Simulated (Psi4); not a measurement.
**wB97M-V/def2-TZVP (core potential) run of HfH4 (SMILES [H][Hf]([H])([H])[H])**

What is the energy change on altering one bond length of HfH4 at wB97M-V/def2-TZVP (core potential)? 

The results are computed with Psi4 1.11.

1 further run of the same task is left out (it didn't finish).

**1. Starting point**

The species is HfH4 (5 atoms), meant as a singlet with charge 0. SMILES: `[H][Hf]([H])([H])[H]`. Geometry: a GFN2-xTB relaxation, a rough one for these elements and not checked as a minimum.

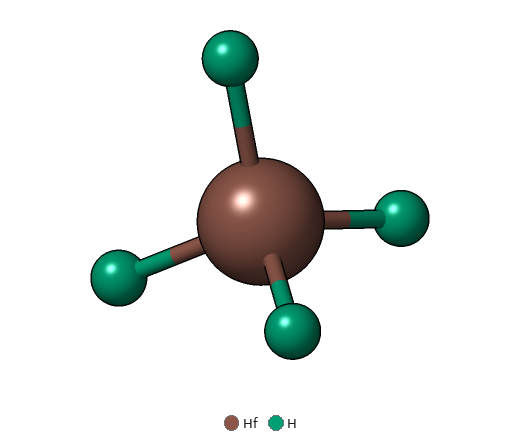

The structure, seen from a chosen angle (hafnium brown, hydrogen teal).

**2. A single-point energy at wB97M-V/def2-TZVP (core potential)**

Input file input.json:

```json
{
 "schema_name": "qcschema_input",
 "schema_version": 1,
 "molecule": {
  "schema_name": "qcschema_molecule",
  "schema_version": 2,
  "symbols": ["Hf", "H", "H", "H", "H"],
  "geometry": [0.00013228, 0.00034015, -0.00026456, 0.01970984, -0.03356154, 3.52169361, 3.31310564, 0.01942638, -1.19266285, -1.67429735, 2.88253154, -1.13738836, -1.65865041, -2.86875544, -1.19137784],
  "molecular_charge": 0,
  "molecular_multiplicity": 1,
  "fix_symmetry": "c1",
  "fix_com": true,
  "fix_orientation": true
 },
 "driver": "energy",
 "model": {
  "method": "wb97m-v",
  "basis": "def2-TZVP"
 },
 "keywords": {
  "puream": true,
  "e_convergence": 1e-09,
  "d_convergence": 1e-08,
  "scf_type": "pk",
  "dft_radial_points": 99,
  "dft_spherical_points": 590
 }
}
```

Launch:

```
$ psi4 --qcschema input.json -n 1 --memory 1600MB
```

stdout:

```text
[...]
    !!!  WARNING: ECP capability is in beta. Please check occupations closely.  !!!
[...]
  Running in c1 symmetry.
[...]
  Nuclear repulsion =   14.673090968919288
[...]
  Multiplicity = 1
[...]
  Nalpha       = 8
  Nbeta        = 8
[...]
    Number of basis functions: 64
[...]
   @RKS iter   1:   -50.18431638818990   -6.00630e-01   3.17532e-03 DIIS/ADIIS
[...]
   @RKS iter  12:   -50.22456751128801   -2.42295e-12   2.31577e-09 DIIS
[...]
    Orbital Energies [Eh]
    ---------------------
    Doubly Occupied:
       1A     -2.644035     2A     -1.471223     3A     -1.471217
       4A     -1.471212     5A     -0.449371     6A     -0.396263
       7A     -0.396220     8A     -0.396199
[...]
  @RKS Final Energy:   -50.22456751128801
   => Energetics <=
    Nuclear Repulsion Energy =             14.6730909689192881
    One-Electron Energy =                -110.0100611185818735
    Two-Electron Energy =                  49.2660515120419902
    DFT Exchange-Correlation Energy =      -4.2156701673031112
    Empirical Dispersion Energy =           0.0000000000000000
    VV10 Nonlocal Energy =                  0.0620212936356965
    Total Energy =                        -50.2245675112880150
[...]
 Multipole Moments:
 ------------------------------------------------------------------------------------
     Multipole            Electronic (a.u.)      Nuclear  (a.u.)        Total (a.u.)
 ------------------------------------------------------------------------------------
 L = 1.  Multiply by 2.5417464519 to convert [e a0] to [Debye]
 Dipole X            :         -0.0010622            0.0014551            0.0003929
 Dipole Y            :         -0.0032710            0.0037227            0.0004517
 Dipole Z            :          0.0022666           -0.0029102           -0.0006436
 Magnitude           :                                                    0.0008790
[...]
```

The result, in JSON:

```text
{
 "driver": "energy",
 "model": {
  "method": "wb97m-v",
  "basis": "def2-TZVP"
 },
 "success": true,
 "return_result": -50.224567511288015,
 "properties": {
  "calcinfo_nbasis": 64,
  "calcinfo_nmo": 64,
  "calcinfo_nalpha": 8,
  "calcinfo_nbeta": 8,
  "calcinfo_natom": 5,
  "nuclear_repulsion_energy": 14.673090968919288,
  "return_energy": -50.224567511288015,
  "scf_one_electron_energy": -110.01006111858187,
  "scf_two_electron_energy": 49.26605151204199,
  "scf_vv10_energy": 0.06202129363569651,
  "scf_xc_energy": -4.215670167303111,
  "scf_dipole_moment": [0.00039291169996746866, 0.0004517377489958174, -0.0006435954886920836],
  "scf_total_energy": -50.224567511288015,
  "scf_iterations": 12
 }
}
```

It took 93 s on 1 thread of Intel Xeon Platinum 8259CL at 2.50GHz (Skylake/Cascade Lake), shared host; peak memory 0.87 GiB.

**3. The distorted shape**

Input file run.py:

```python
import psi4

psi4.set_memory(1600000000)
psi4.set_num_threads(1)
psi4.set_output_file('h4hf.out', False)

molecule = psi4.geometry("""
Hf     0.263430     0.455699     0.188970
H      0.273790     0.437759     2.052710
H      2.016580     0.465799    -0.442020
H     -0.622640     1.980889    -0.412770
H     -0.877720    -1.518080    -0.630450
symmetry c1
""")

options = {'basis': 'def2-TZVP', 'puream': True, 'e_convergence': 1e-09, 'd_convergence': 1e-08, 'scf_type': 'pk', 'dft_radial_points': 99, 'dft_spherical_points': 590}
psi4.set_options(options)

e, wfn = psi4.energy("wb97m-v", molecule=molecule, return_wfn=True)
print(f'total energy {e:.8f} hartree = {e * 27.211386:.5f} eV')
```

Launch:

```
$ python run.py
```

h4hf.out:

```text
[...]
    !!!  WARNING: ECP capability is in beta. Please check occupations closely.  !!!
[...]
  Running in c1 symmetry.
[...]
  Nuclear repulsion =   13.816724086068019
[...]
  Multiplicity = 1
[...]
  Nalpha       = 8
  Nbeta        = 8
[...]
    Number of basis functions: 64
[...]
   @RKS iter   1:   -50.13973517544244   -5.78003e-01   3.35345e-03 DIIS/ADIIS
[...]
   @RKS iter  12:   -50.18669743520757   -1.68683e-11   7.94267e-09 DIIS
[...]
    Orbital Energies [Eh]
    ---------------------
    Doubly Occupied:
       1A     -2.673531     2A     -1.498980     3A     -1.497671
       4A     -1.497670     5A     -0.455659     6A     -0.412112
       7A     -0.412060     8A     -0.346440
[...]
  @RKS Final Energy:   -50.18669743520757
   => Energetics <=
    Nuclear Repulsion Energy =             13.8167240860680192
    One-Electron Energy =                -108.0606555783116391
    Two-Electron Energy =                  48.1482785944303870
    DFT Exchange-Correlation Energy =      -4.1531887078221601
    Empirical Dispersion Energy =           0.0000000000000000
    VV10 Nonlocal Energy =                  0.0621441704278221
    Total Energy =                        -50.1866974352075701
[...]
 Multipole Moments:
 ------------------------------------------------------------------------------------
     Multipole            Electronic (a.u.)      Nuclear  (a.u.)        Total (a.u.)
 ------------------------------------------------------------------------------------
 L = 1.  Multiply by 2.5417464519 to convert [e a0] to [Debye]
 Dipole X            :          0.7683586           -0.4546614            0.3136971
 Dipole Y            :          1.3291805           -0.7869276            0.5422529
 Dipole Z            :          0.5492104           -0.3248370            0.2243734
 Magnitude           :                                                    0.6654228
[...]
```

The script printed:

```text
total energy -50.18669744 hartree = -1365.64960 eV
```

Run time: 92 s. Hardware: 1 thread of Intel Xeon Platinum 8259CL at 2.50GHz (Skylake/Cascade Lake), shared host; peak memory 0.85 GiB.

**4. Summary of results**

At wB97M-V/def2-TZVP (core potential):

```
                                                          quantity         value
                                         first shape: total energy  -50.22457 Eh
                                        first shape: dipole moment        0.00 D
                                          first shape: HOMO energy     -10.78 eV
                                          first shape: LUMO energy      -0.01 eV
                                        first shape: HOMO–LUMO gap      10.77 eV
                                     distorted shape: total energy  -50.18670 Eh
                                    distorted shape: dipole moment        1.69 D
                                      distorted shape: HOMO energy      -9.43 eV
                                      distorted shape: LUMO energy      -0.46 eV
                                    distorted shape: HOMO–LUMO gap       8.96 eV
energy change with the Hf1–H5 bond stretched from 1.864 to 2.423 Å      1.030 eV
```

With the Hf1–H5 bond stretched from 1.864 to 2.423 Å the energy rises by 1.03 eV (99 kJ/mol). The first shape isn't relaxed at this level, so the change isn't measured from a minimum.
